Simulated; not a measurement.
```yaml
atoms:
  - { symbol: F, position_ang: [-2.1005, 1.0829, -2.5562] }
  - { symbol: Ge, position_ang: [0.4367, 1.4118, 0.0206] }
  - { symbol: N, position_ang: [-1.2736, 1.0311, 0.3550] }
  - { symbol: Sn, position_ang: [-2.2551, 2.3367, -1.0416] }
  - { symbol: H, position_ang: [-0.1648, 2.6799, -0.9901] }
  - { symbol: H, position_ang: [-1.5992, 0.2554, 0.9254] }
```

Geometry: PBE0-D3(BJ)/def2-SVP; core potentials replace the inner electrons of Sn.

Method: isolated molecule in a Gaussian basis; Kohn-Sham density functional theory, functional PBE0.

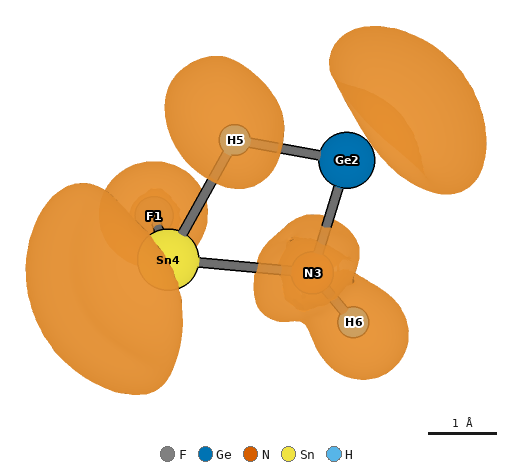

FGeH₂NSn. Isosurface of the ELF at 0.75 (orange), seen at a tilt. Only the valence region is drawn (cores and ρ < 0.01 e/Å³ removed).

Where are the electrons localised?

Answer. At this value the surface marks out one region around a hydrogen nucleus, one lobe on Ge, pointing away from the bonds (lone pairs), one lobe on Sn, pointing away from the bonds (lone pairs), one region wrapped around F (its valence shell) and one joined region spread over several atoms (H, N), in which their bonds and any lone pairs are merged.

Values along some short contacts:
Ge–N (1.78 Å): the ELF peaks at about 0.85 in the valence shell of N, 0.6 Å from its nucleus, and is about 0.35 at the midpoint. Sn–F (1.97 Å): the ELF peaks at about 0.80 in the valence shell of F, 0.5 Å from its nucleus, and drops to about 0.15 between the two atoms.

Time and hardware: the run behind this (6 atoms in its input) took 15 s on one thread of Intel Xeon Platinum 8259CL (Skylake/Cascade Lake). The command was `dft run input.yaml --threads 1 --pin off --max-ram 2610MiB --events-out events.jsonl --progress --plain --runs-dir runs`. The host was shared, so the time is rough. The program was a development build.
